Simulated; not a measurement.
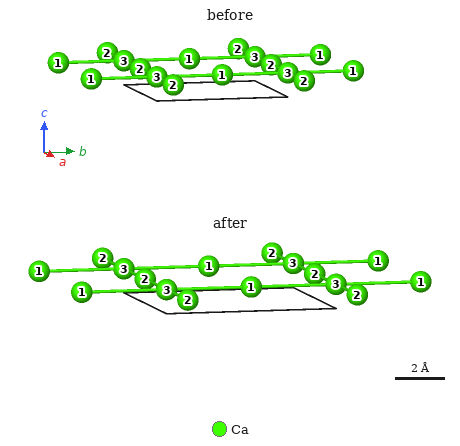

The structure of a free-standing layer of Ca (a generated structure, set up in P4/mmm) (coarse preliminary run) before (top) and after (bottom) a relaxation, at one scale.

Style: ball-and-stick. Shown: the cell of the calculation, outlined in the plane, without the vacuum, slightly off an axis.

Computed with DFT PBE, scalar-relativistic, plane waves, PAW. Settings: plane-wave cutoff 420 eV; k-point mesh 4 × 4 × 1; occupations gaussian; smearing width 0.1 eV; no spin polarisation; cell and atoms relaxed; force threshold 0.04 eV/Å; at most 70 steps.

### Summarise the run.

After 7 accepted moves (9 points after the start) the energy has fallen by 784 meV per atom. All forces vanish by symmetry, so only the cell relaxes. At 2 points the geometry stayed and the basis and grid were re-selected for the new cell (energy shift of 26.7 meV per atom at most each time). No atom moves by more than 0.005 Å relative to the cell and the layer's centre. In the plane the drawn cell goes a 5.550 → 7.180 Å (+29.4 %), b 5.550 → 7.180 Å (+29.4 %). Among the contacts that change: Ca1–Ca3 2.775 → 3.590 Å. The program noted that it reset the height of the cell. The run took 77 s on 1 thread of Arm Neoverse V2, with other jobs on the host, peak memory 0.81 GiB.
